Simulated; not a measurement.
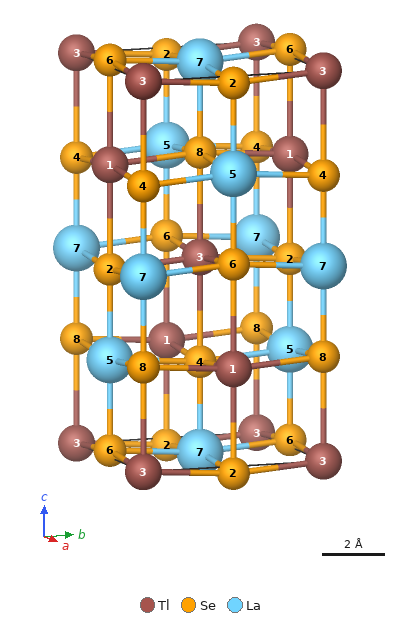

**Figure 1.** The input geometry (ball-and-stick view of the cell 2 times as large as that of the calculation, set on its symmetry axes, seen slightly off an axis; atoms are numbered from 1 in the order of the input). An atom can appear more than once, as a periodic image. Near neighbours in the periodic cell (some may lie outside the picture): Tl has 6 Se at 3.11 to 3.43 Å; Se has 3 La at 2.97 to 3.11 Å and 3 Tl at 3.11 to 3.43 Å; La has 6 Se at 2.97 to 3.11 Å.

**Band-structure calculation, with input and output: LaTlSe2**

The run: band-structure calculation of LaTlSe2 (8 atoms in the cell). Method and program: DFT, r2SCAN+rVV10, plane waves, PAW, no spin polarisation.

The structure was built on a prototype by a generator; it need not be a known phase. The geometry comes from this level: r2scan-rvv10. Figures and captions count atoms from 1; the log counts them from 0 in places.

**Input file**
```yaml
crystal:
  lattice:
    - [-3.1063749052, 3.1063749052, 6.3960868029]
    - [3.1063749052, -3.1063749052, 6.3960868029]
    - [3.1063749052, 3.1063749052, -6.3960868029]
  atoms:
    - { symbol: Tl, position: [0.75, 0.25, 0.5] }
    - { symbol: Se, position: [0.4819826278, -0.0180173722, 0.5] }
    - { symbol: Tl, position: [0.0, 0.0, 0.0] }
    - { symbol: Se, position: [0.7319826278, 0.7319826278, 0.0] }
    - { symbol: La, position: [0.25, 0.75, 0.5] }
    - { symbol: Se, position: [0.0180173722, 0.5180173722, 0.5] }
    - { symbol: La, position: [0.5, 0.5, 0.0] }
    - { symbol: Se, position: [0.2680173722, 0.2680173722, 0.0] }
kpoints:
  mp_grid: { grid: [6, 6, 6] }
  band_path:
    path:
      - [0.0, 0.0, 0.0]
      - [0.0, 0.0, 0.5]
      - [0.25, 0.25, 0.25]
      - [0.0, 0.5, 0.0]
      - [0.5, 0.5, -0.5]
      - [0.3089683599, 0.6910316401, -0.3089683599]
      - [-0.3089683599, 0.3089683599, 0.3089683599]
      - [-0.1179367198, 0.1179367198, 0.5]
      - [0.5, 0.5, -0.1179367198]
    npoints: 1
hamiltonian:
  xc: r2scan
  dispersion: rvv10
scf:
  occupations: { method: fermi_dirac, width: 0.03 }
  n_extra_bands: 6
output:
  forces: true
  stress: true
  eigenvalues: true
```

Machine: 4 threads of Arm Neoverse V1, 24 GiB of memory available, shared host.

Run as:
```bash
dft run input.yaml --threads 4 --pin off --max-ram 4608MiB --backend cpu --events-out ev --progress --plain --runs-dir out
```

**Output**
```
scf.n_extra_bands = 6 over 56 filled bands (N_el = 112.0): the run solves 62 bands
Engine: dft, aarch64-unknown-linux-gnu
Pseudopotentials: kind: paw
Pseudopotential: Tl, paw, valence charge 13, recommended cutoff 500 eV (meta_gga), Tl.paw
Pseudopotential: Se, paw, valence charge 16, recommended cutoff 500 eV (meta_gga), Se.paw
Pseudopotential: La, paw, valence charge 11, recommended cutoff 500 eV (meta_gga), La.paw
Functional definition: r2SCAN+rVV10
  parameter k0 = 0.174
  parameter k1 = 0.065
  parameter a1 = 4.9479
  exchange = r2scan_x(k0 = k0, k1 = k1, a1 = a1)
  correlation = r2scan_c + rvv10(11.95, 0.0093)
Crystal: 8 atoms, lattice volume = 246.878 Å³
Basis set: ecut = 500 eV, 6235 PW (Γ), exchange–correlation on 256×256×256 points (64 copies of the dense FFT grid, shifted against one another)
Bands: 62, of which v1, the nominal top of the filled ones, is band 56 counted from 1 (55 counted from 0)
Symmetry: 16 space group operations
Space group: I41/amd (ITA 141), of the structure as read, at distance tolerance 6.3e-5 Å
k-points: 30 of 216
Non-local potential: Tl, projectors of the file, l = 0: 2, l = 1: 2, l = 2: 2, l = 3: 1
Non-local potential: Se, projectors of the file, l = 0: 2, l = 1: 2, l = 2: 3, l = 3: 1
Non-local potential: La, projectors of the file, l = 0: 3, l = 1: 2, l = 2: 2, l = 3: 3
PAW form: soft (Blöchl's): semilocal exchange-correlation on the pseudo side does not see the compensation charge
rVV10 density: all electrons in the spheres
PAW frozen core: Tl, regenerated for the run's functional (the file was generated under x = pbe(κ = 0.804, μ = 0.2195149727645171), c = pbe(β = 0.06672455060314922))
PAW frozen core: Se, regenerated for the run's functional (the file was generated under x = pbe(κ = 0.804, μ = 0.2195149727645171), c = pbe(β = 0.06672455060314922))
PAW frozen core: La, regenerated for the run's functional (the file was generated under x = pbe(κ = 0.804, μ = 0.2195149727645171), c = pbe(β = 0.06672455060314922))
PAW one-centre angular grid: Tl, 590 points (default); XC on 160 Gauss nodes
PAW one-centre angular grid: Se, 590 points (default); XC on 160 Gauss nodes
PAW one-centre angular grid: La, 974 points (default); XC on 160 Gauss nodes
Initial density: superposition of atomic densities (neutral atoms: chi_scale 0, normalization atom), corrected by the library's trained network
Initial wavefunctions: pseudopotential atomic-orbital guess
Functional: x = r2scan, c = r2scan + rvv10(b = 11.95, C = 0.0093); τ floored in thin density (d = 2e-4 eV/Å³)
SCF iter   1: F=—  HF=-57355.728194 eV  |F-HF|=—  |Δ(HF+E_count)|=         —  Δρ=8.11e-3  dr2=3.52e-1  dr2_τ=2.86e-2  ethr=1.77e-3  ⟨swp⟩=7.2  Hψ=7465  notcnv=0
preconditioner: auto → Resta (q_TF=auto, 2.392 Å⁻¹)  ε∞=4.0  [insulator: Δε(μ)=1.244 eV  Ē_g=11.340 eV  σ=0.030 eV  W_gap=1.00  n_scr=60 (ndim 8)  ℏωp=19.5 eV  f_vac=0.021  D(μ)=0.00/eV (n_scr^D=0)  ε∞_Penn≈4.0]
SCF iter   2: F=—  HF=-57355.707343 eV  |F-HF|=—  |Δ(HF+E_count)|=   2.09e-2  Δρ=2.71e-3  dr2=4.04e-2  dr2_τ=3.25e-3  ethr=3.14e-4  ⟨swp⟩=5.3  Hψ=3762  notcnv=0  defer=47
SCF iter   3: F=—  HF=-57355.699803 eV  |F-HF|=—  |Δ(HF+E_count)|=   7.54e-3  Δρ=6.97e-4  dr2=1.32e-3  dr2_τ=8.95e-5  ethr=3.61e-5  ⟨swp⟩=5.1  Hψ=3315  notcnv=0  defer=47
SCF iter   4: F=—  HF=-57355.700110 eV  |F-HF|=—  |Δ(HF+E_count)|=   3.07e-4  Δρ=3.65e-4  dr2=3.22e-4  dr2_τ=1.21e-5  ethr=1.18e-6  ⟨swp⟩=2.5  Hψ=3748  notcnv=0  defer=46
SCF iter   5: F=—  HF=-57355.700194 eV  |F-HF|=—  |Δ(HF+E_count)|=   8.35e-5  Δρ=1.00e-4  dr2=3.97e-5  dr2_τ=8.19e-7  ethr=2.88e-7  ⟨swp⟩=3.0  Hψ=3931  notcnv=0  defer=46
SCF iter   6: F=—  HF=-57355.700076 eV  |F-HF|=—  |Δ(HF+E_count)|=   1.18e-4  Δρ=3.39e-5  dr2=4.95e-6  dr2_τ=4.89e-7  ethr=3.55e-8  ⟨swp⟩=2.2  Hψ=2936  notcnv=0  defer=46
SCF iter   7: F=—  HF=-57355.700075 eV  |F-HF|=—  |Δ(HF+E_count)|=   4.30e-7  Δρ=1.27e-5  dr2=8.61e-7  dr2_τ=1.37e-8  ethr=4.42e-9  ⟨swp⟩=2.0  Hψ=2271  notcnv=0  defer=46
SCF iter   8: F=-57355.700075 eV  HF=-57355.700075 eV  |F-HF|=1.97e-8  |Δ(HF+E_count)|=   1.20e-7  Δρ=3.00e-6  dr2=4.18e-8  dr2_τ=6.83e-10  ethr=8.93e-11  ⟨swp⟩=13.5  Hψ=9773  notcnv=0
SCF 1 converged in 8 iterations: F = -57355.700075 eV  dr2 = 4.18e-8
  greatest PAW one-centre occupation: 1.000 electrons in one spin orbital (limit 2), on the Se atom at site 5 (counted from 0), in its partial waves of l = 2
NSCF: frozen V_eff on 9 k-points
SCF converged after 8 iterations
Free energy (F): -57355.700075 eV
Harris-Foulkes:  -57355.700075 eV  (|F-HF|=1.97e-8)
Internal energy: -57355.700075 eV  (E = F + TS)
E sigma→0 (E₀):  -57355.700075 eV
Fermi energy:    9.004009 eV
--- Per-component energies (eV) ---
  E_band       = -1715.977742
  E_kinetic    = 1523.667568
  E_local      = -13048.656495  (includes V_loc(G=0)·N_el)
  E_nonlocal   = -1557.895256
  E_hartree    = 6107.346811
  E_xc         = -1082.682713
  E_vxc        = -1058.973378  (∫ρ·V_xc dr)
  E_paw        = -38954.390898  (= ΣΔE_a)
  E_vpaw       = 150.251656  (= ΣTr[D̂ρ^β])
  E_aug_tail   = -0.000809  (compensation charges beyond the density's cutoff)
  E_vtau       = 60.930475  (kinetic-family band-sum trace: ∫τ·v_τ [+ j·A + Jᵃ·Aᵃ] dr)
  E_ewald      = -10338.245748
  E_core_change = -4.842534  (= ΣΔE_core)
  E_smearing   = -0.000000  (= −TS)
  E_closure    = -0.000000  (closes the sum)
  Σ components = -57355.700075   (vs F -57355.700075, Δ=0.00e0)
--- Forces (eV/Å), atoms counted from 1 ---
  atom   1  Tl     0.00000000     0.00000000     0.00000000
  atom   2  Se     0.00000000     0.00000000    -0.00177860
  atom   3  Tl     0.00000000     0.00000000     0.00000000
  atom   4  Se     0.00000000     0.00000000    -0.00177860
  atom   5  La     0.00000000     0.00000000     0.00000000
  atom   6  Se     0.00000000    -0.00000000     0.00177860
  atom   7  La     0.00000000     0.00000000     0.00000000
  atom   8  Se    -0.00000000     0.00000000     0.00177860
  max |Σ_I F_I| component: 8.67e-19 eV/Å
--- Stress (GPa, compression-positive) ---
        0.003430       0.000000      -0.000000
        0.000000       0.003430      -0.000000
        0.000000       0.000000       0.020257
  P = ⅓ Tr σ = 0.0090 GPa (0.090 kbar)
--- Band table (eV; the first three rows and the last of 30) ---
  k-point 0: bands = ["-39.4105", "-39.4104", "-39.4104", "-39.4104", "-39.4030", "-39.4029", "-39.4029", "-39.4028", "-39.3985", "-39.3985", "-39.3985", "-39.3985", "-39.3895", "-39.3893", "-39.3893", "-39.3893", "-39.3840", "-39.3840", "-39.3838", "-39.3838", "-25.6453", "-25.6240", "-9.1581", "-8.9791", "-8.9791", "-8.9411", "-8.9120", "-8.9120", "-4.8146", "-4.5798", "-4.3360", "-4.2838", "-2.5712", "-2.5712", "-2.5494", "-2.5416", "-2.5373", "-2.5373", "-2.5221", "-2.4096", "-2.2916", "-2.2792", "3.3668", "3.8040", "5.0948", "5.0948", "5.1619", "5.2211", "5.2211", "6.0277", "6.1117", "6.1386", "6.1386", "6.7452", "6.7452", "6.8518", "9.4999", "10.1866", "10.1866", "10.4937", "10.5204", "10.5952"]
  k-point 1: bands = ["-39.4105", "-39.4104", "-39.4104", "-39.4104", "-39.4030", "-39.4029", "-39.4029", "-39.4029", "-39.3985", "-39.3985", "-39.3985", "-39.3985", "-39.3895", "-39.3893", "-39.3893", "-39.3893", "-39.3840", "-39.3840", "-39.3838", "-39.3838", "-25.6438", "-25.6254", "-9.1729", "-9.0576", "-8.9949", "-8.9394", "-8.9041", "-8.8893", "-4.6830", "-4.4812", "-4.2484", "-4.2023", "-2.5725", "-2.5689", "-2.5614", "-2.5425", "-2.5409", "-2.5401", "-2.5230", "-2.4335", "-2.3601", "-2.3550", "2.8707", "3.0840", "5.1231", "5.2944", "5.4176", "5.4990", "5.5692", "5.8726", "5.9483", "6.0290", "6.4598", "6.4633", "6.7714", "6.8143", "9.9665", "10.1800", "10.2660", "10.4746", "10.4806", "10.5836"]
  k-point 2: bands = ["-39.4104", "-39.4104", "-39.4104", "-39.4104", "-39.4029", "-39.4029", "-39.4029", "-39.4029", "-39.3985", "-39.3985", "-39.3985", "-39.3985", "-39.3894", "-39.3894", "-39.3893", "-39.3893", "-39.3839", "-39.3839", "-39.3839", "-39.3839", "-25.6398", "-25.6292", "-9.1979", "-9.1459", "-9.0223", "-8.9930", "-8.8844", "-8.8612", "-4.3981", "-4.2832", "-4.0545", "-4.0266", "-2.5853", "-2.5765", "-2.5668", "-2.5619", "-2.5482", "-2.5391", "-2.5278", "-2.5171", "-2.4972", "-2.4940", "2.2263", "2.2961", "4.9230", "5.1706", "5.2625", "5.2665", "5.6297", "5.6950", "5.9301", "6.3656", "6.5661", "6.6827", "7.4942", "7.8051", "10.2669", "10.2865", "10.4228", "10.4275", "10.4673", "10.5099"]
  k-point 29: bands = ["-39.4105", "-39.4105", "-39.4104", "-39.4104", "-39.4030", "-39.4030", "-39.4029", "-39.4029", "-39.3986", "-39.3986", "-39.3985", "-39.3985", "-39.3894", "-39.3894", "-39.3893", "-39.3893", "-39.3840", "-39.3840", "-39.3838", "-39.3838", "-25.6347", "-25.6347", "-9.0556", "-9.0556", "-8.9962", "-8.9962", "-8.8944", "-8.8944", "-4.5644", "-4.5644", "-4.4263", "-4.4263", "-2.5815", "-2.5815", "-2.5318", "-2.5318", "-2.5270", "-2.5270", "-2.4912", "-2.4912", "-2.2984", "-2.2984", "3.4987", "3.4987", "4.8669", "4.8669", "5.7092", "5.7092", "5.8771", "5.8771", "6.0239", "6.0239", "6.3281", "6.3281", "6.6168", "6.6168", "9.7282", "9.7282", "9.9857", "9.9857", "10.5759", "10.5759"]
```

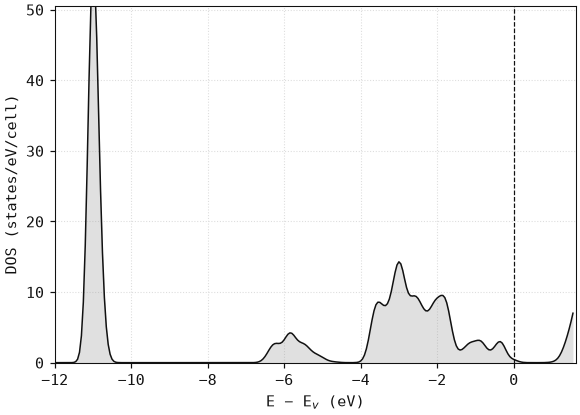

**Figure 2.** Density of states (the curve is built from the levels of the k mesh with Gaussians 0.3 eV wide, which also blur the band edges), with energies from the valence-band top. There is a gap of 1.05 eV on the k-point mesh. The curves stop near 1.0 eV above the Fermi level, where the computed bands end. Small ripples come from the finite k-point mesh.

**Results in brief**

```json
{"quantity": "outcome", "value": "converged"}
{"quantity": "space group (tolerance 0.01 Å)", "value": "I4₁/amd (141)"}
{"quantity": "electrons treated", "value": "112"}
{"quantity": "free energy", "value": "−57355.7001 eV"}
{"quantity": "Fermi energy", "value": "9.004 eV"}
{"quantity": "band gap", "value": "1.05 eV"}
{"quantity": "pressure", "value": "0.01 GPa"}
{"quantity": "largest force (length of the vector)", "value": "0.002 eV/Å"}
{"quantity": "wall time", "value": "39 s (CPU time 2.5 min)"}
{"quantity": "peak memory", "value": "2.1 GiB"}
```

**Notes**

Spin–orbit coupling is left out, which matters for Tl.
